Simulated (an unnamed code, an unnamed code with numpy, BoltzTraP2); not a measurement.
**LiTlCl2 (invented, alpha-NaFeO2 type): polar coupling, polarons and model mobilities**

Estimate the carrier mobilities of LiTlCl2 (invented, alpha-NaFeO2 type) from masses, dielectric constants, phonons and deformation potentials. The cell was relaxed beforehand at this level; its volume lies 9.8 % under that of the starting entry.

Main program and level: unnamed code; DFT PBEsol, scalar-relativistic, plane waves, PAW.

### Step 1. Set-up

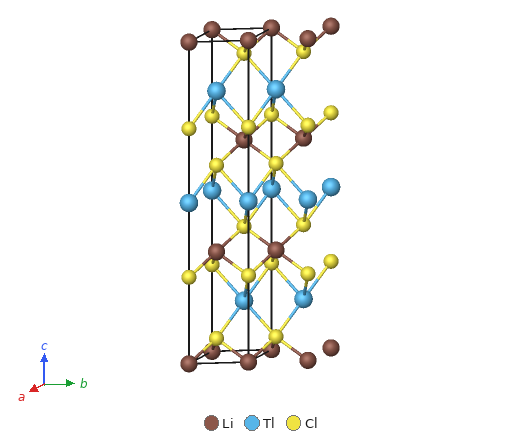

The cell as given, slightly off an axis (lithium brown, thallium blue, chlorine yellow). 1×2×1 cells are drawn. This picture shows the conventional cell, with its axes. Bonds to atoms that aren't drawn are left out. Some periodic images of atoms are drawn too.

As a file:

```cif
data_structure
_symmetry_space_group_name_H-M 'P 1'
_symmetry_Int_Tables_number 1
_cell_length_a 7.4308
_cell_length_b 7.4308
_cell_length_c 7.4308
_cell_angle_alpha 30.141
_cell_angle_beta 30.141
_cell_angle_gamma 30.141
_cell_volume 91.65
loop_
_atom_site_label
_atom_site_type_symbol
_atom_site_fract_x
_atom_site_fract_y
_atom_site_fract_z
_atom_site_occupancy
Li1 Li 0.00000 0.00000 0.00000 1
Tl2 Tl 0.50000 0.50000 0.50000 1
Cl3 Cl 0.26914 0.26914 0.26914 1
Cl4 Cl 0.73086 0.73086 0.73086 1
```

### Step 2. Tighter thresholds

The runs that follow take small differences, which need a base closer to rest than an ordinary relaxation gives.

Contents of input.yaml:

```yaml
crystal:
  lattice:
    - [1.9320438649, 1.1154660455, 7.0880249863]
    - [-1.9320438649, 1.1154660455, 7.0880249863]
    - [0.0, -2.230932091, 7.0880249863]
  atoms:
    - { symbol: Li, position: [1.0, 0.0, 0.0] }
    - { symbol: Tl, position: [0.5, 0.5, 0.5] }
    - { symbol: Cl, position: [0.2691433828, 0.2691433828, 0.2691433828] }
    - { symbol: Cl, position: [0.7308566172, 0.7308566172, 0.7308566172] }
kpoints:
  mp_grid: { grid: [9, 9, 9] }
hamiltonian:
  xc: pbesol
scf:
  occupations: { method: fixed }
output:
  forces: true
  stress: true
  eigenvalues: true
relax:
  adjacent_minimum: "off"
  f_tol: 0.001
  max_steps: 60
  cell: { stress_tol: 0.01 }
```

On the command line:

```console
> dft run input.yaml --threads 2 --pin off --max-ram 5120MiB --backend cpu --events-out ev --progress --plain --runs-dir out
```

Numbers of over 12 decimals in the logs are rounded to 6 here.

Log:

```text
[...]
cell:  # Å, volume = 91.6499 Å³
    - [1.931830, 1.115343, 7.089299]
    - [-1.931830, 1.115343, 7.089299]
    - [0, -2.230685, 7.089299]
  atoms:
    - { symbol: Li, position: [1.0, 5.551115123125783e-17, 0.0] }
    - { symbol: Tl, position: [0.5, 0.5, 0.5] }
    - { symbol: Cl, position: [0.269124, 0.269124, 0.269124] }
    - { symbol: Cl, position: [0.730876, 0.730876, 0.730876] }
[key lines of the parts left out:]
SCF converged after 7 iterations
Free energy (F): -13625.611930 eV
Fermi energy:    4.155880 eV
P = ⅓ Tr σ = -0.0008 GPa (-0.008 kbar)
```

It took 13 s on 2 threads of Intel Xeon Platinum 8375C at 2.90GHz (Ice Lake), shared host; peak memory 0.52 GiB; 26 s of CPU time.

Little changed from the start: no atom moved by 0.005 Å and no cell edge by 0.1 %.

Numbers from this step:

```
free energy                         : -13625.6119 eV
pressure                            : -8.26e-4 GPa
energy per atom                     : -3406.4030 eV
volume per atom                     : 22.91 Å³
VBM k                               : 0.4444, 0.4444, 0.4444
CBM k                               : 0, 0.4444, 0.4444
gap on the ground-state mesh        : 2.173 eV
direct gap on the ground-state mesh : 3.329 eV
```

### Step 3. Curvature at the band edges

Central differences along 13 directions give the curvature at each extremum. Two step lengths are used, which the caption names.

Contents of input.yaml:

```yaml
crystal:
  lattice:
    - [1.9318301906, 1.1153426806, 7.0892986325]
    - [-1.9318301906, 1.1153426806, 7.0892986325]
    - [0.0, -2.2306853611, 7.0892986325]
  atoms:
    - { symbol: Li, position: [1.0, 0.0, 0.0] }
    - { symbol: Tl, position: [0.5, 0.5, 0.5] }
    - { symbol: Cl, position: [0.2691235704, 0.2691235704, 0.2691235704] }
    - { symbol: Cl, position: [0.7308764296, 0.7308764296, 0.7308764296] }
kpoints:
  mp_grid: { grid: [9, 9, 9] }
hamiltonian:
  xc: pbesol
scf:
  occupations: { method: gaussian, width: 0.01 }
  n_extra_bands: 10
output:
  eigenvalues: true
  eigenstates:
    kpoints:
      - [0.0, -0.5, -0.5]
      - [0.002459683, -0.502459683, -0.5]
      - [0.001420098, -0.498579902, -0.502840197]
      - [0.009026375, -0.490973625, -0.490973625]
      - [0.002743419, -0.500735097, -0.502008322]
      - [0.000735097, -0.502743419, -0.497991678]
      - [0.008121869, -0.495356647, -0.493617389]
      - [-0.004643353, -0.508121869, -0.506382611]
      [... 151 more points cut here ...]
checkpoint:
  read: start.run
  write: ck
  compress: false
  write_wavefunctions: false
  write_every: 100000
```

Log:

```text
Warning: checkpoint.read: basis.xc_grid differs: saved 2, current 1 (points along each axis for each point of the dense box; where the key is left out runs that use forces, runs that use the stress, dielectric runs by a finite field, finite-displacement phonons, runs of phonons.displacement_patterns under a GGA or a meta-GGA, phonons by method: dfpt, dielectric runs by the response, runs on support functions, runs on [...]
[...]
--- Band table (eV; the first three rows and the last of 85) ---
  k-point 0: bands = [... 11 lower, 2.7248, 2.7248, 2.8561, 2.8561, 8.2937, 11.0063, 11.2471, 11.2471, ... 6 higher]
  k-point 1: bands = [... 11 lower, 2.6324, 2.6794, 2.8401, 3.2804, 8.5634, 10.3520, 11.2322, 11.3835, ... 6 higher]
  k-point 2: bands = [... 11 lower, 2.4500, 2.6042, 2.7565, 3.5797, 8.7941, 9.0293, 11.0180, 11.7456, ... 6 higher]
  k-point 84: bands = [... 11 lower, 2.5479, 2.6825, 2.9291, 4.0951, 8.1234, 10.5894, 10.6702, 11.5012, ... 6 higher]
[key lines of the parts left out:]
SCF converged after 3 iterations
Free energy (F): -13625.611934 eV
Fermi energy:    5.242510 eV
```

It took 7.5 s on 2 threads; peak memory 0.5 GiB; 15 s of CPU time.

Numbers from this step:

| Item | Value |
| --- | --- |
| gap | 2.034 eV |
| least direct gap at the extrema | 3.445 eV |

Principal masses from central differences at 0.008 and 0.03 1/Å; none where several bands meet, where no mass tensor could be fitted or where the gap at the point is too small for a parabola. Band extrema:

```tsv
band	point	k1	k2	k3	valleys in the zone	degeneracy	E - E_VBM (eV)	direct gap there (eV)	m1 (m_e)	m2 (m_e)	m3 (m_e)	DOS mass of one valley (m_e)	conductivity mass (m_e)	non-parabolicity (1/eV)
conduction	F	0	-0.5	-0.5	3	1	2.034	3.445	0.291	0.556	0.571	0.452	0.429	-
valence	T	-0.5	-0.5	-0.5	1	1	0	3.573	0.281	1.95	1.95	1.02	0.654	-
valence	Γ-S_0 0.62	0	0.2131	-0.2131	6	1	-0.4065	3.605	0.48	1.27	1.42	0.953	0.839	-
```

The refined gap is 2.034 eV, 139 meV under the value on the ground-state mesh, which misses an extremum. Spin–orbit coupling is left out, and with these heavy atoms it can move the edges and change the masses.

### Step 4. Deformation potentials

Levels of different cells share no zero. Differences between bands need none; single edges are taken against a deep semicore band.

This step: DFT PBEsol, scalar-relativistic, plane waves, PAW (unnamed code with numpy post-processing).

Numbers from this step:

```
modulus for uniform scaling (Voigt)     : 28.2 GPa
conduction volume potential             : 3.583 eV, from the deepest semicore band
valence volume potential                : 0.371 eV, from the deepest semicore band
longitudinal constants                  : 32.6, 32.6, 63.2 GPa, along x, y and z of the run's Cartesian frame, ions relaxed
effective acoustic potentials           : 5.49, 3.19 eV, electrons and holes, as the scattering model takes them: the volume part, with a shear part where a uniaxial potential or b and d were obtained; below cubic symmetry the r.m.s. over the strain directions that were run, each counted once
bulk modulus                            : 25 GPa
volume deformation potential of the gap : 3.213 eV, dE_gap/dlnV
pressure coefficient of the gap         : -170 meV/GPa
```

Central differences at +-0.005; hydro per unit volume strain; mean over a degenerate set; potential at the nuclei: smooth potential under a Gaussian of 0.2 Å, mean over atoms; neither reference gives absolute potentials. Deformation, by row:

```tsv
strain	band	point	kx (Å⁻¹)	ky (Å⁻¹)	kz (Å⁻¹)	dE/d(strain), from the electrostatic potential at the nuclei (eV)	the same from the deepest semicore band (eV)	lowest branch less the mean (eV)	highest branch less the mean (eV)
hydro	conduction	F	0.813	0.469	-0.295	-	3.583	-	-
hydro	valence	T	0	0	-0.443	-	0.371	-	-
xx	conduction	F	0.813	0.469	-0.295	-	7.622	-	-
xx	conduction	F	0	-0.939	-0.295	-	6.013	-	-
xx	valence	T	0	0	-0.443	-	2.515	-	-
zz	conduction	F	0.813	0.469	-0.295	-	-3.079	-	-
zz	valence	T	0	0	-0.443	-	-3.747	-	-
```

One per cent more volume, by uniform scaling, moves the gap of 2.03 eV by +32 meV.

### Step 5. Zone-centre phonons and dielectric response

The response to fields and displacements at Γ gives ε∞, the Born charges and the optical modes.

This step: DFT PBEsol, scalar-relativistic, plane waves, PAW (unnamed code).

input.yaml, the sections that differ from step 3:

```yaml
scf:
  occupations: { method: fixed }
output:
  eigenvalues: true
phonons:
  method: dfpt
  dielectric: true
  rigid_motions: translations
# crystal, kpoints, hamiltonian: as in step 3
# checkpoint: removed
```

Log:

```text
[...]
Crystal: 4 atoms, lattice volume = 91.650 Å³
Basis set: ecut = 420 eV, 1793 PW (Γ), exchange–correlation on 100×100×100 points (8 copies of the dense FFT grid, shifted against one another)
Bands: 19, of which v1, the nominal top of the filled ones, is band 15 counted from 1 (14 counted from 0)
Symmetry: 12 space group operations
k-points: 205 of 729 (irreducible under 2 space group operations, time reversal used)
[...]
optical modes at Γ + LO–TO along q̂ = [1.0000, 0.0000, 0.0000]:
      ω (cm⁻¹)  modes    IR ((D/Å)²/amu)
[...]
optical modes at Γ + LO–TO along q̂ = [0.0000, 1.0000, 0.0000]:
      ω (cm⁻¹)  modes    IR ((D/Å)²/amu)
[...]
optical modes at Γ + LO–TO along q̂ = [0.0000, 0.0000, 1.0000]:
      ω (cm⁻¹)  modes    IR ((D/Å)²/amu)
[...]
159.72      2            15.3527
        160.13      1             1.7355
        194.20      1             0.0000
        340.54      1            10.9945
[key lines of the parts left out:]
SCF converged after 9 iterations
Free energy (F): -13625.611930 eV
Fermi energy:    4.155879 eV
```

Elapsed: 5 min, on 2 threads; peak memory 1.8 GiB; 9.5 min of CPU time.

Numbers from this step:

| Quantity | Value |
| --- | --- |
| point group | -3m |

ε∞:

```
4.11 0.00 0.00
0.00 4.11 0.00
0.00 0.00 4.46
```

ε₀ (ions relaxed, fixed cell):

```
18.00  0.00  0.00
 0.00 18.00  0.00
 0.00  0.00 29.24
```

Born charge (rows field, columns displacement) (e), principal values of the symmetric part by kind of site:

```tsv
atom	atoms with these values	low	middle	high	mean
Li1	1	1.31	1.31	1.54	1.39
Tl2	1	1.65	1.65	2.13	1.81
Cl3	2	-1.83	-1.48	-1.48	-1.60
```

In full for Tl2:

```
1.65 0.00 0.00
0.00 1.65 0.00
0.00 0.00 2.13
```

Transverse modes. Lines of the infrared spectrum (strongest = 100):

```tsv
position (cm⁻¹)	label	IR intensity ((D/A)^2/amu), degenerate modes summed, relative
64	Eu	16
81	A2u	42
108	Eg	0.0
160	Eu	100
194	A1g	0.0
262	A2u	41
```

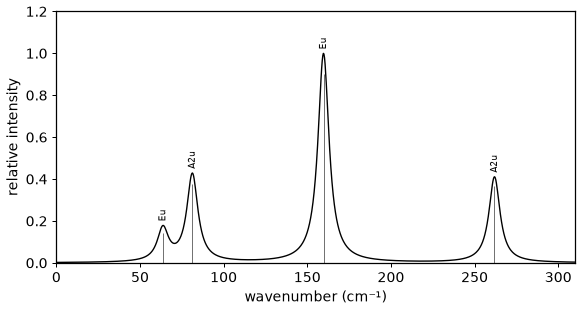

The infrared spectrum, broadened with Lorentzians of width 8 cm⁻¹; bars mark the lines.

No LO-TO term; unit eigenvectors of the mass-weighted matrix. The modes at Γ (shares of kinetic energy by element, %):

```tsv
mode	frequency (cm⁻¹)	symmetry	Li %	Tl %	Cl %
1	0.0	-	2	72	25
2	0.0	-	2	72	25
3	0.0	-	2	72	25
4	63.7	Eu	6	28	67
5	63.7	Eu	6	28	67
6	81.3	A2u	2	23	75
7	108.2	Eg	0	0	100
8	108.2	Eg	0	0	100
9	159.7	Eu	92	0	8
10	159.7	Eu	92	0	8
11	194.2	A1g	0	0	100
12	261.9	A2u	96	4	0
```

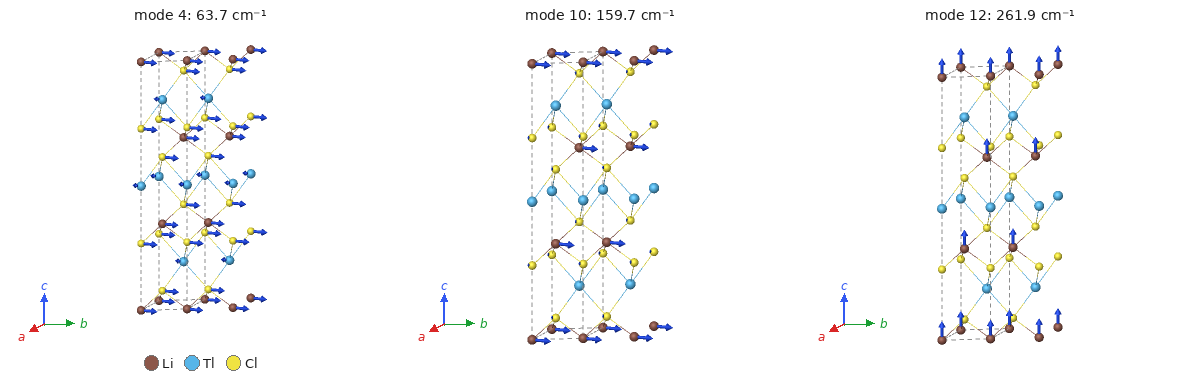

Displacement patterns of modes 4, 10 and 12 at Γ; arrows are exaggerated. Bonds to atoms that aren't drawn are left out. 1×2×1 conventional cells are drawn. Some periodic images of atoms are drawn too.

The ions raise the dielectric constant from 4.23 to 21.7, as means over the axes. At Γ itself the modes leave out the LO-TO term; with it the longitudinal polar modes lie above their transverse partners.

### Step 6. Models fed with these numbers

The masses and dielectric data now enter closed formulas: Feynman's polaron for polar coupling, and, with the potentials and the stiffness, relaxation times for acoustic, polar and impurity scattering.

This step: DFT PBEsol, scalar-relativistic, plane waves, PAW (unnamed code with numpy post-processing).

Numbers from this step:

- electron hydrogenic level: 12.4 meV, effective-mass donor or acceptor, conductivity mass and static constant
- electron bohr radius: 26.8 Å
- hole hydrogenic level: 18.8 meV, effective-mass donor or acceptor, conductivity mass and static constant
- hole bohr radius: 17.6 Å
- Wannier exciton binding: 197, 7.46 meV, with eps_inf and with eps_static

Parabolic valleys; elastic rates added, polar scattering with in-scattering (Rode's ladder). Electrons at 300 K, model:

```tsv
n = N_ionised (cm^-3)	mobility (cm²/Vs)	|S| (uV/K)	conductivity (S/cm)	power factor (uW/cm K²)
1.00e15	36.8	1051	0.0059	0.00652
1.00e16	36.8	853	0.059	0.0429
1.00e17	36.5	655	0.585	0.251
1.00e18	35.3	460	5.65	1.19
1.00e19	32.4	273	51.9	3.85
1.00e20	32.9	117	528	7.24
```

Isotropic Froehlich model, one effective LO mode; binding, v, w, mass and radius near 0 K, while the mobility takes v and w at 300 K. Polarons, by row:

```tsv
carrier	Froehlich alpha	alpha hw (meV)	Feynman binding energy (meV)	v	w	model mass v²/w² (band masses)	radius (Å)	Hellwarth mobility at 300 K (cm²/Vs)
electron	2.62	85.4	89.1	3.3	2.57	1.65	24.3	19.3
hole	3.93	128	137	3.62	2.32	2.42	12.7	6.04
```

300 K, model. Table of mobility, electron, mobility by carriers:

```tsv
carriers (cm^-3)	mobility, electron, mobility (cm²/Vs)
1.0e15	36.8
1.0e16	36.8
1.0e17	36.5
1.0e18	35.3
1.0e19	32.4
1.0e20	32.9
```

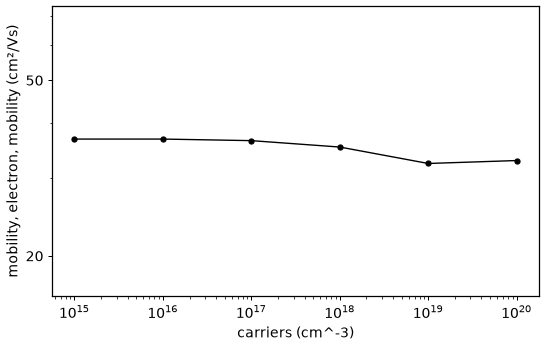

Mobility, electron, mobility against carriers.

Models at n = N_ionised = 1e16 cm^-3; no intervalley or optical deformation scattering. Electron mobility against temperature; values in cm²/Vs:

```tsv
temperature (K)	Hellwarth polaron	acoustic	polar optical	impurity	total
100	126	3460	757	39000	575
150	47.2	1880	180	63300	160
200	29.8	1220	83.8	90100	77.4
300	19.3	666	39.2	1.5e5	36.8
400	15.6	432	27.5	2.2e5	25.6
500	13.7	309	22.4	2.9e5	20.6
700	11.5	187	17.7	4.4e5	15.8
```

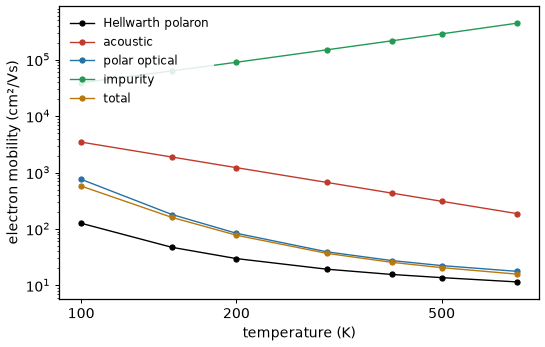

Electron mobility, plotted against temperature.

Models at n = N_ionised = 1e16 cm^-3; no intervalley or optical deformation scattering. The hole mobility, Hellwarth polaron by temperature:

```tsv
temperature (K)	hole mobility, Hellwarth polaron (cm²/Vs)
100	38
150	14.1
200	8.99
300	6.04
400	5.06
500	4.57
700	4.04
```

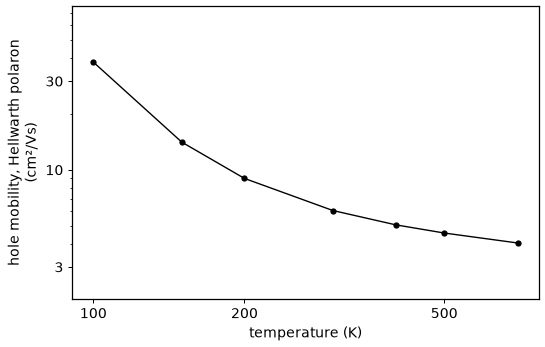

Hole mobility, Hellwarth polaron, plotted against temperature.

Formulas: α = (e²/4πε₀ħ)(1/ε∞ − 1/ε₀)√(m/2ħω) with the density-of-states mass of one valley; Feynman's variational v and w at temperature (Ōsaka), with Hellwarth's mobility on the conductivity mass; acoustic rate ∝ D² kT g(E)/C; Brooks–Herring impurities; elastic rates added at each energy, and the polar term solved with its in-scattering on Rode's ladder of energies E ± ħω; hydrogenic level 13.6 eV · m/ε₀² on the conductivity mass. The relaxation-time rows were computed again from the same inputs, since a first pass had left out the in-scattering and read low.

The models took:

| Property | Result |
| --- | --- |
| masses from | DFT PBEsol, scalar-relativistic, plane waves, PAW  |
| coupling from | DFT PBEsol, scalar-relativistic, plane waves, PAW  |
| ε∞ | 4.227  |
| ε static | 21.75  |
| LO energy | 32.67 meV, effective (Hellwarth-Biaggio B) |
| longitudinal modulus | 42.8 GPa |
| potential reference | deepest semicore band  |
| electron DOS mass | 0.452 m_e, one valley and band |
| electron conductivity mass | 0.429 m_e |
| electron valleys or bands | 3  |
| electron deformation potential | 5.49 eV (0.5 at least) |
| hole DOS mass | 1.02 m_e, one valley and band |
| hole conductivity mass | 0.654 m_e |
| hole valleys or bands | 1  |

### Step 7. Outcome

| Item | Value |
| --- | --- |
| electron polaron | α = 2.62, binding 89.1 meV, Hellwarth mobility (polar modes) 19.3 cm²/Vs at 300 K |
| hole polaron | α = 3.93, binding 137 meV, Hellwarth mobility (polar modes) 6.04 cm²/Vs at 300 K |
| electron mobility, model, 300 K, 1e17 cm⁻³ | 36.5 cm²/Vs |
| electron hydrogenic level | 12.4 meV, effective-mass donor or acceptor, conductivity mass and static constant |
| electron bohr radius | 26.8 Å |
| hole hydrogenic level | 18.8 meV, effective-mass donor or acceptor, conductivity mass and static constant |
| hole bohr radius | 17.6 Å |
| Wannier exciton binding | 197, 7.46 meV, with eps_inf and with eps_static |

What this shows: The relaxation-time mobilities include in-scattering, computed again from the inputs after a first pass without it. Both carriers couple with intermediate strength, and form large polarons of raised mass. No relaxation-time mobility is given for the hole: its polar coupling is too strong for a scattering picture. The continuum model cannot tell whether a carrier traps itself on a few atoms, as holes do in many halides and oxides. Two models stand side by side: the polaron model dresses the carrier and counts polar modes alone, while the relaxation-time model keeps the bare mass and adds acoustic and impurity scattering, so their mobilities need not agree. Hellwarth's formula also reads low where kT is well under the phonon energy, by about 3kT/2ħω. For electrons at 300 K and 1e16 cm⁻³ the polar optical scattering limits the model's mobility. The pressure coefficient in the table follows from the strain along each axis, since pressure strains this cell unevenly. The masses differ strongly by direction, which one averaged mobility hides. These are closed-form models on parabolic, isotropic bands, good for trends. They leave out intervalley, optical deformation and piezoelectric scattering, so where polar coupling is weak the mobilities can be several times too high, for holes up to ten times. Semilocal functionals usually give gaps that are too small, and light masses that are too light along with them. Spin–orbit coupling is left out, which can shift and split bands of the heavier elements. The structure was built on a prototype and is not known to exist; its stability against other structures was not tested. Below cubic symmetry pressure strains the axes unequally, so the pressure coefficient is built from the potentials along the axes and differs from −a/B.

[Launcher and loader lines and one remark on files are left out of these logs.]

[Logs are printed without paths, hosts, clocks, repeated set-up lines and the standing remarks that a program may print on its own settings, such as how far it seeks lower states.]

[Hosts, paths, dates, database ids (printed as entryN), source tags and the programs' standing remarks are cut or masked in the printed files.]
